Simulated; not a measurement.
```yaml
atoms:
  - { symbol: C, position_ang: [-2.0918, 1.0435, 0.1082] }
  - { symbol: B, position_ang: [-1.7989, 0.9899, 1.5917] }
  - { symbol: F, position_ang: [-2.5546, 1.7513, 2.4423] }
  - { symbol: O, position_ang: [-2.0744, 1.1227, -1.0532] }
  - { symbol: Zn, position_ang: [0.1152, 2.1605, 1.4440] }
  - { symbol: H, position_ang: [-1.3969, -0.0893, 1.9245] }
```

Geometry: B3LYP/6-31G*.

Computed with isolated molecule in a Gaussian basis; Kohn-Sham density functional theory, functional PBE0.

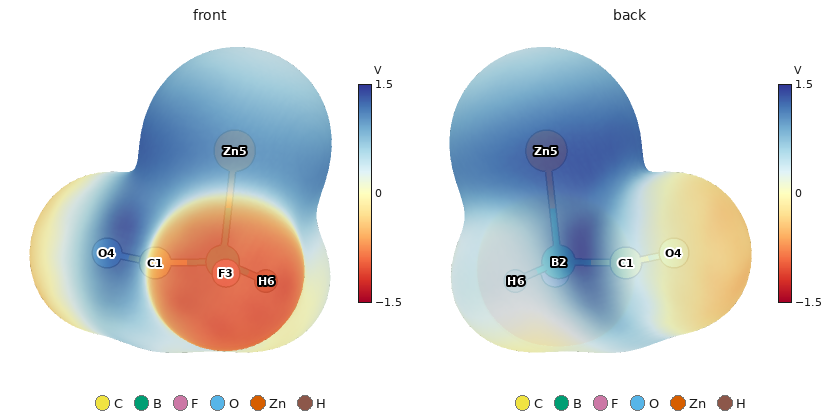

CHBFOZn (doublet). The electrostatic potential painted on the density surface at 0.002 e/bohr³, seen from the front and from behind; the colour scale runs from red (negative) to blue (positive).

Describe the electrostatic potential map.

Answer. The most negative region (about −1.0 V) lies over F3, the most positive (about +1.4 V) over C1 and Zn5.

The run behind this (6 atoms in its input) took 7.8 s (wall time) on 2 threads of Intel Xeon 6975P-C (Granite Rapids). The host was shared with other jobs. The program was a development build.
